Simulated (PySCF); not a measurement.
Excited-state calculation of CH$_{10}$B$_{2}$N$_{2}$

CH$_{10}$B$_{2}$N$_{2}$, computed with TDDFT PBE0/def2-SVPD, vertical, gas phase, core orbitals frozen in the response (PySCF 2.14.0).

The geometry comes from this level: GFN2-xTB.

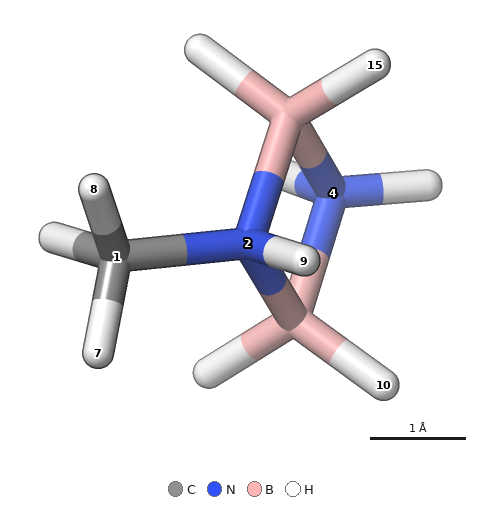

The structure (stick view, seen at a tilt; atoms are numbered from 1 in the order of the input).

### Input
```
{"job": {"kind": "uv", "xc": "PBE0", "basis": "def2-SVPD", "nstates": 6, "ntriplets": 2}, "charge": 0, "multiplicity": 1}
C      1.777622    -0.155172    -0.256900
N      0.536144     0.067028     0.469566
B     -0.492274     1.138886    -0.098830
N     -1.636497     0.046951    -0.233553
B     -0.616528    -1.022085     0.346992
H      1.546705    -0.362652    -1.299320
H      2.416436     0.729685    -0.213773
H      2.321335    -1.008405     0.154804
H      0.769569     0.254111     1.436984
H     -0.762031     1.968290     0.708569
H     -0.154907     1.563923    -1.153931
H     -1.945712    -0.131671    -1.179499
H     -2.455603     0.212988     0.335548
H     -0.351740    -1.862384    -0.448119
H     -0.956933    -1.431504     1.409551
```

The first line tells a small driver script what to run in PySCF; the rest is the geometry in Å.

Run on 1 CPU thread, shared host.

Run as:
```bash
OMP_NUM_THREADS=1 python <driver script> task.json out
```

### Log
```
coarse grid: 11584 points
cycle   1  E = -202.9605165673  dE =  3.803e-01  |g| = 3.567e-01  |ddm| = 6.539e+00
cycle   2  E = -202.9694823974  dE = -8.966e-03  |g| = 3.480e-01  |ddm| = 1.608e+00
cycle   3  E = -203.0010088587  dE = -3.153e-02  |g| = 6.030e-02  |ddm| = 6.894e-01
cycle   4  E = -203.0017660241  dE = -7.572e-04  |g| = 2.339e-02  |ddm| = 1.372e-01
cycle   5  E = -203.0018834039  dE = -1.174e-04  |g| = 2.912e-03  |ddm| = 4.404e-02
cycle   6  E = -203.0018851810  dE = -1.777e-06  |g| = 1.143e-03  |ddm| = 1.001e-02
final grid: 109328 points
cycle   7  E = -203.0202695271  dE = -4.931e-05  |g| = 8.912e-03  |ddm| = 2.410e-01
cycle   8  E = -203.0202595230  dE =  1.000e-05  |g| = 1.123e-02  |ddm| = 3.707e-02
cycle   9  E = -203.0202888228  dE = -2.930e-05  |g| = 8.745e-04  |ddm| = 1.560e-02
cycle  10  E = -203.0202889951  dE = -1.722e-07  |g| = 1.736e-04  |ddm| = 1.894e-03
cycle  11  E = -203.0202890013  dE = -6.198e-09  |g| = 4.667e-05  |ddm| = 5.401e-04
cycle  12  E = -203.0202890017  dE = -4.520e-10  |g| = 1.741e-05  |ddm| = 1.529e-04
```

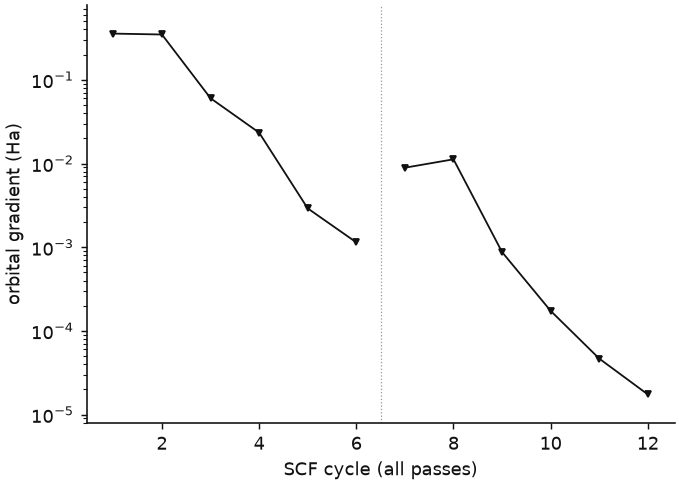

Convergence of the self-consistent field: orbital gradient against the SCF cycle. The dotted line marks the change from a coarse to the final integration grid. The first 6 cycles use a coarse grid, the final grid takes over at cycle 7, and the field converges after 12 cycles in all.

```
converged SCF energy = -203.0202890017

Static polarisability (au): isotropic 58.928, principal 54.280 60.134 62.370

Singlet excitations
state   eV       nm        f      main configurations
  1   7.1082    174.4   0.00318   H->L 0.98
  2   7.3233    169.3   0.03424   H-1->L 0.98
  3   7.3737    168.1   0.00582   H->L+1 0.97
  4   7.7036    160.9   0.00911   H-1->L+1 0.96
  5   7.7337    160.3   0.00123   H-2->L 0.95
  6   8.1327    152.5   0.00686   H-2->L+1 0.95

Triplet excitations (Tamm-Dancoff, eV): 6.9052 7.1470
```

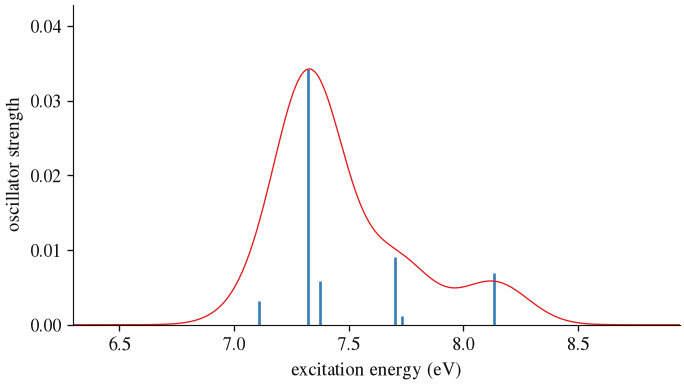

Computed excitations as sticks (degenerate states added up, dark ones marked on the axis), with a Gaussian envelope of 0.35 eV full width at half maximum, scaled to the tallest. Of the 6 states the lowest lies at 7.11 eV (f = 0.003); the strongest line is at 7.32 eV, or 169 nm (f = 0.034).

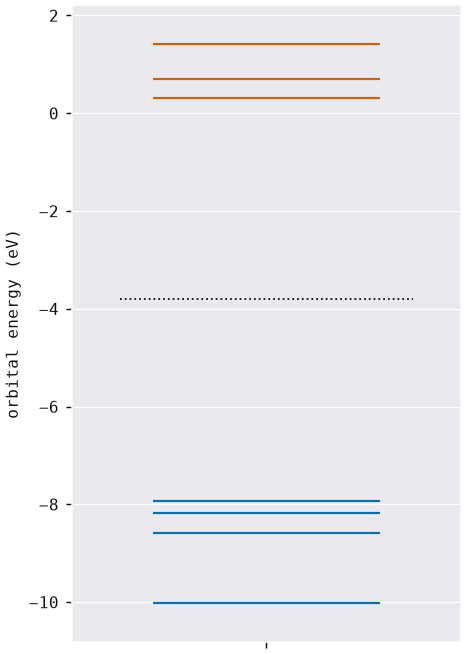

Orbital energies near the frontier; the dotted line parts filled from empty levels, and levels within 0.02 eV of each other stand side by side. Highest filled −7.92 eV, lowest empty 0.32 eV, 8.24 eV apart.

### Summary

```tsv
quantity	value
outcome	converged
total energy	−203.020289 hartree
HOMO	−7.92 eV
LUMO	0.32 eV
dipole moment	0.05 D
mean polarisability	58.93 a.u.
lowest singlet excitation	7.11 eV
wall time	16 s
peak memory	0.71 GiB
```

Hardware used: one thread of Intel Xeon at 2.6 GHz. The machine was shared with other jobs.
